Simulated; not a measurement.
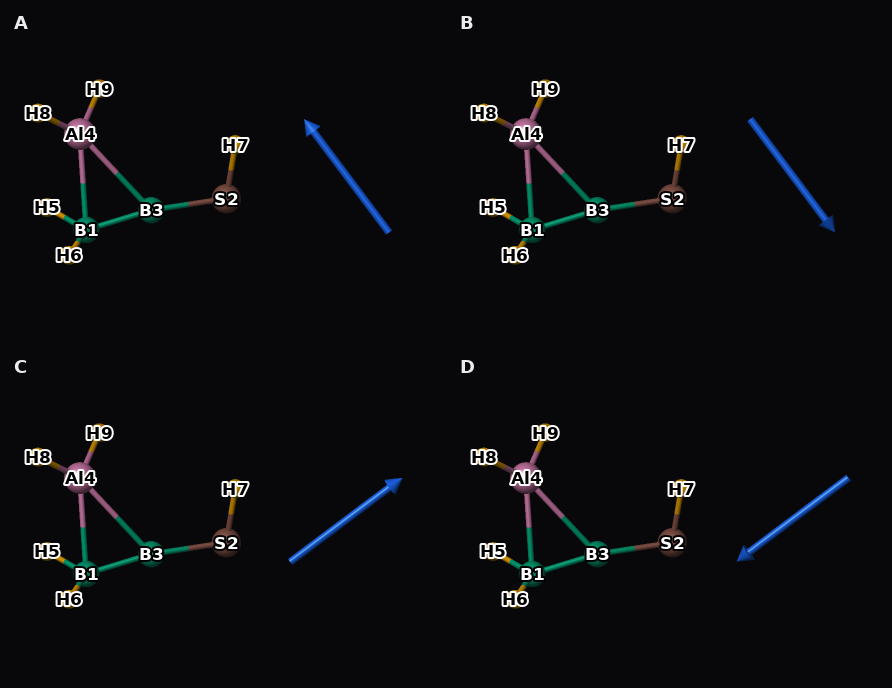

The same molecule four times, each with an arrow. The computed structure is the end point of a PBE0-D4/def2-TZVP optimisation. No frequency run is at hand to confirm it as a minimum. Method: RKS PBE0-D4/def2-TZVP.

### Which arrow points along the dipole moment, from the negative to the positive end?

C. The dipole moment is 1.75 D; it points from the side of H5, H6 to the side of H7 (the outermost atoms at the two ends).

The PBE0-D4/def2-TZVP run behind this (9 atoms in its input) took 25 s of wall time on 2 threads of Arm Neoverse V1. The host was shared, and the program was a development build.
